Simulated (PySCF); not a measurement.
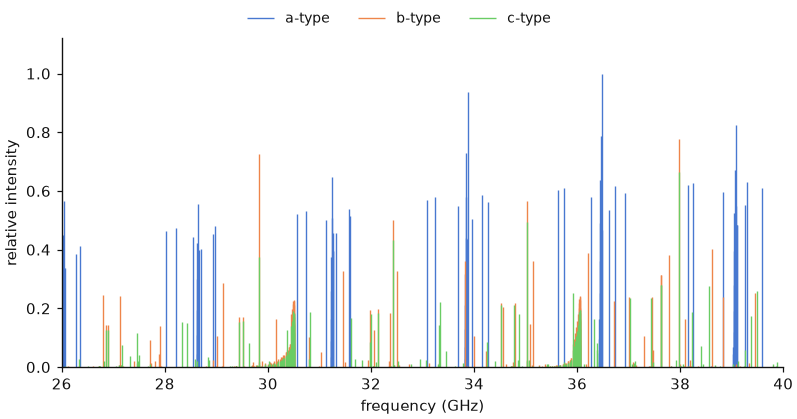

CH₃F₃SSi, SMILES FC(F)(F)[SiH2]S. Simulated rotational absorption lines between 26 and 40 GHz at 10 K: rigid rotor with the equilibrium constants and dipole of one optimised conformer (PBE0-D3(BJ)/def2-SVP, PySCF 2.14.0), commonest isotopes; no centrifugal distortion, hyperfine structure, internal rotation or nuclear-spin weights; lines within 1 MHz of each other are summed. Lines of different type are drawn apart.

What are the rotational constants, and what kind of rotor is it?

Rotational constants A, B, C = 4.075, 1.345, 1.256 GHz; Ray's κ = −0.94, a near-prolate asymmetric top.

Which dipole components drive the lines?

|μa|, |μb|, |μc| = 0.98, 0.88, 0.81 D; a-type lines carry 56 % of the intensity in this range.

Note: coarse grid, loose stop and no frequency check, small forces are noise and the end may be a saddle.

Run time: the PBE0-D3(BJ)/def2-SVP geometry optimisation behind this (9 atoms in its input) needed 2.1 min of wall time on one thread of Arm Neoverse N1, with a peak memory of 0.44 GiB. The host was shared with other jobs.
